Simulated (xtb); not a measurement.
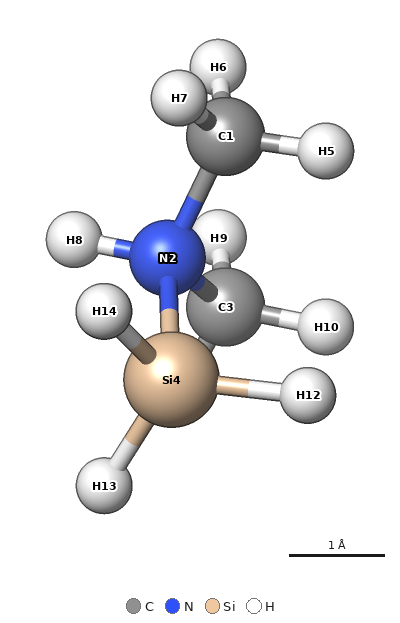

Figure 1. The starting structure (ball-and-stick view, seen at an oblique angle; atoms are numbered from 1 in the order of the input).

## Run report: C2H10NSi (charge +1), geometry relaxation (part 1 of 3)

System: C2H10NSi, charge +1, SMILES C[NH+](C)[SiH3].
Method: GFN1-xTB (xtb 6.7.1).

The geometry comes from this level: GFN2-xTB.

### The program's output
```
* xtb version 6.7.1
   ID    Z sym.   atoms
    1    6 c      1, 3
    2    7 n      2
    3   14 si     4
    4    1 h      5-14

           -------------------------------------------------
          |                Calculation Setup                |
           -------------------------------------------------

          program call               : xtb mol.coord --gfn 1 --opt vtight
          coordinate file            : mol.coord
          omp threads                :                     1

           -------------------------------------------------
          |                 G F N 1 - x T B                 |
           -------------------------------------------------

      * Hamiltonian:
        H0-scaling (s, p, d)           1.850000    2.250000    2.000000
        zeta-weighting                 0.000000
      * Dispersion:
        s8                             2.400000
        a1                             0.630000
        a2                             5.000000
        s9                             0.000000
      * Repulsion:
        kExp                           1.500000
        rExp                           1.000000
      * Coulomb:
        alpha                          2.000000
        third order                    atomic
        anisotropic                    false
      * Halogen bond correction:
        rad-scale                      1.300000
        damping                        0.440000

          ...................................................
          :                      SETUP                      :
          :.................................................:
          :  # basis functions                  42          :
          :  # atomic orbitals                  41          :
          :  # shells                           29          :
          :  # electrons                        26          :
          :  # halogen bonds                     0          :
          :  max. iterations                   250          :
          :  Hamiltonian                  GFN1-xTB          :
          :  restarted?                      false          :
          :  GBSA solvation                  false          :
          :  PC potential                    false          :
          :  electronic temp.          300.0000000     K    :
          :  accuracy                    1.0000000          :
          :  -> integral cutoff          0.2500000E+02      :
          :  -> integral neglect         0.1000000E-07      :
          :  -> SCF convergence          0.1000000E-05 Eh   :
          :  -> wf. convergence          0.2000000E-04 e    :
          :  Broyden damping             0.4000000          :
          :  net charge                          1          :
          :  unpaired electrons                  0          :
          ...................................................

 iter      E             dE          RMSdq      gap      omega  full diag
   1    -14.3596625 -0.143597E+02  0.641E+00    6.37       0.0  T
   2    -14.4103008 -0.506383E-01  0.377E+00    6.59       1.0  T
   3    -14.4106367 -0.335863E-03  0.773E-01    6.11       1.0  T
   4    -14.4128068 -0.217013E-02  0.175E-01    6.39       1.0  T
   5    -14.4131798 -0.373026E-03  0.332E-02    6.33       1.0  T
   6    -14.4131819 -0.205041E-05  0.107E-02    6.34       2.5  T
   7    -14.4131825 -0.663668E-06  0.166E-03    6.34      16.1  T
   8    -14.4131826 -0.344721E-07  0.555E-04    6.34      48.1  T
   9    -14.4131826 -0.453503E-08  0.681E-05    6.34     392.3  T
  10    -14.4131826 -0.525748E-10  0.827E-06    6.34    3230.1  T

   *** convergence criteria satisfied after 10 iterations ***

         #    Occupation            Energy/Eh            Energy/eV
      -------------------------------------------------------------
         1        2.0000           -1.0029562             -27.2918
       ...           ...                  ...                  ...
         7        2.0000           -0.7465452             -20.3145
         8        2.0000           -0.7092722             -19.3003
         9        2.0000           -0.6994734             -19.0336
        10        2.0000           -0.6950271             -18.9126
        11        2.0000           -0.6670903             -18.1525
        12        2.0000           -0.6553174             -17.8321
        13        2.0000           -0.6550670             -17.8253 (HOMO)
        14                         -0.4221179             -11.4864 (LUMO)
        15                         -0.3821760             -10.3995
        16                         -0.3787407             -10.3061
        17                         -0.3333915              -9.0720
        18                         -0.3260135              -8.8713
       ...                                ...                  ...
        41                          1.1500003              31.2931
      -------------------------------------------------------------
                  HL-Gap            0.2329491 Eh            6.3389 eV
             Fermi-level           -0.5385925 Eh          -14.6558 eV

 SCC (total)                   0 d,  0 h,  0 min,  0.024 sec
 SCC setup                      ...        0 min,  0.000 sec (  0.796%)
 Dispersion                     ...        0 min,  0.000 sec (  0.378%)
 classical contributions        ...        0 min,  0.000 sec (  0.211%)
 integral evaluation            ...        0 min,  0.006 sec ( 23.470%)
 iterations                     ...        0 min,  0.006 sec ( 25.140%)
 molecular gradient             ...        0 min,  0.011 sec ( 48.270%)
 printout                       ...        0 min,  0.000 sec (  1.625%)

         :::::::::::::::::::::::::::::::::::::::::::::::::::::
         ::                     SUMMARY                     ::
         :::::::::::::::::::::::::::::::::::::::::::::::::::::
         :: total energy             -14.251190971965 Eh    ::
         :: gradient norm              0.023579547753 Eh/a0 ::
         :: HOMO-LUMO gap              6.338867740813 eV    ::
         ::.................................................::
         :: SCC energy               -14.413182580568 Eh    ::
         :: -> electrostatic           0.103917224471 Eh    ::
         :: repulsion energy           0.166811341622 Eh    ::
         :: dispersion energy         -0.004819733019 Eh    ::
         :: halogen bond corr.         0.000000000000 Eh    ::
         :: add. restraining           0.000000000000 Eh    ::
         :: total charge               1.000000000000 e     ::
         :::::::::::::::::::::::::::::::::::::::::::::::::::::

      -----------------------------------------------------------
     |                   =====================                   |
     |                        A N C O P T                        |
     |                   =====================                   |
     |               Approximate Normal Coordinate               |
     |                Rational Function Optimizer                |
      -----------------------------------------------------------
      -----------------------------------------------------------
     |                   =====================                   |
     |                        A N C O P T                        |
     |                   =====================                   |
     |               Approximate Normal Coordinate               |
     |                Rational Function Optimizer                |
      -----------------------------------------------------------

          ...................................................
          :                      SETUP                      :
          :.................................................:
          :   optimization level         verytight          :
          :   max. optcycles                   280          :
          :   ANC micro-cycles                  20          :
          :   degrees of freedom                36          :
          :.................................................:
          :   RF solver                   davidson          :
          :   write xtbopt.log                true          :
          :   linear?                        false          :
          :   energy convergence         0.1000000E-06 Eh   :
          :   grad. convergence          0.2000000E-03 Eh/α :
          :   maxmium RF displ.          1.0000000          :
          :   Hlow (freq-cutoff)         0.1000000E-01      :
          :   Hmax (freq-cutoff)         5.0000000          :
          :   S6 in model hess.         20.0000000          :
          ...................................................

generating ANC from exact Hessian ...
Using Lindh-Hessian (1995)
 Shifting diagonal of input Hessian by    8.0648095425304260E-003
 Lowest  eigenvalues of input Hessian
    0.000000    0.000000    0.000000    0.000000    0.000000    0.000000
    0.010000    0.013816    0.015301    0.018515    0.018592    0.020328
    0.022285    0.027127    0.031331    0.043800    0.044635    0.071692
 Highest eigenvalues
    1.129394    1.143112    1.158959    1.212830    1.357472    1.423549

........................................................................
.............................. CYCLE    1 ..............................
........................................................................

 iter      E             dE          RMSdq      gap      omega  full diag
   1    -14.4131826 -0.144132E+02  0.394E-06    6.34       0.0  T
   2    -14.4131826 -0.158096E-12  0.135E-06    6.34   19798.0  T
   3    -14.4131826  0.000000E+00  0.666E-07    6.34   40145.2  T
     SCC iter.                  ...        0 min,  0.002 sec
     gradient                   ...        0 min,  0.012 sec
 * total energy  :   -14.2511910 Eh     change       -0.3890221E-12 Eh
   gradient norm :     0.0235795 Eh/α   predicted     0.0000000E+00 (-100.00%)
   displ. norm   :     0.2061844 α      lambda       -0.1859575E-02
   maximum displ.:     0.1450063 α      in ANC's #4, #8, #12, ...

........................................................................
.............................. CYCLE    2 ..............................
........................................................................

 iter      E             dE          RMSdq      gap      omega  full diag
   1    -14.4115780 -0.144116E+02  0.396E-02    6.42       0.0  T
   2    -14.4115852 -0.719974E-05  0.208E-02    6.42       1.3  T
   3    -14.4115854 -0.216190E-06  0.878E-03    6.42       3.0  T
   4    -14.4115855 -0.880441E-07  0.954E-04    6.42      28.0  T
   5    -14.4115855 -0.395445E-08  0.405E-04    6.42      66.0  T
   6    -14.4115855 -0.530330E-09  0.116E-04    6.42     230.6  T
   7    -14.4115855 -0.904521E-11  0.135E-05    6.42    1983.7  T
     SCC iter.                  ...        0 min,  0.004 sec
     gradient                   ...        0 min,  0.012 sec
 * total energy  :   -14.2522904 Eh     change       -0.1099423E-02 Eh
   gradient norm :     0.0129682 Eh/α   predicted    -0.9693153E-03 ( -11.83%)
   displ. norm   :     0.0536483 α      lambda       -0.3544115E-03
   maximum displ.:     0.0248980 α      in ANC's #15, #25, #12, ...

........................................................................
.............................. CYCLE    3 ..............................
........................................................................

 iter      E             dE          RMSdq      gap      omega  full diag
   1    -14.4109575 -0.144110E+02  0.203E-02    6.42       0.0  T
   2    -14.4109590 -0.147857E-05  0.119E-02    6.42       2.2  T
   3    -14.4109590 -0.285147E-07  0.452E-03    6.42       5.9  T
   4    -14.4109590 -0.107627E-07  0.720E-04    6.42      37.1  T
   5    -14.4109590 -0.105198E-08  0.210E-04    6.42     127.5  T
   6    -14.4109590 -0.660325E-10  0.240E-05    6.42    1115.6  T
   7    -14.4109590 -0.190070E-11  0.541E-06    6.42    4939.9  T
     SCC iter.                  ...        0 min,  0.004 sec
     gradient                   ...        0 min,  0.011 sec
 * total energy  :   -14.2525073 Eh     change       -0.2168886E-03 Eh
   gradient norm :     0.0044974 Eh/α   predicted    -0.1777169E-03 ( -18.06%)
   displ. norm   :     0.0223492 α      lambda       -0.4337470E-04
   maximum displ.:     0.0129980 α      in ANC's #3, #15, #21, ...

........................................................................
.............................. CYCLE    4 ..............................
........................................................................

 iter      E             dE          RMSdq      gap      omega  full diag
   1    -14.4113510 -0.144114E+02  0.490E-03    6.42       0.0  T
   2    -14.4113513 -0.249754E-06  0.255E-03    6.42      10.5  T
   3    -14.4113513 -0.609841E-08  0.142E-03    6.42      18.8  T
   4    -14.4113513 -0.195364E-09  0.273E-04    6.42      97.9  T
   5    -14.4113513 -0.164230E-09  0.412E-05    6.42     648.4  T
   6    -14.4113513 -0.529532E-11  0.838E-06    6.42    3190.2  T
     SCC iter.                  ...        0 min,  0.003 sec
     gradient                   ...        0 min,  0.011 sec
 * total energy  :   -14.2525325 Eh     change       -0.2526155E-04 Eh
   gradient norm :     0.0011623 Eh/α   predicted    -0.2169864E-04 ( -14.10%)
   displ. norm   :     0.0156442 α      lambda       -0.3916271E-05
   maximum displ.:     0.0141818 α      in ANC's #3, #15, #21, ...

........................................................................
.............................. CYCLE    5 ..............................
........................................................................
```

Timing: the xtb run behind this (14 atoms in its input) needed 0.32 s on one thread of Intel Xeon at 2.7 GHz. Command: `xtb mol.coord --gfn 1 --opt vtight > run.log`. The host was shared with other jobs, which can slow a run.
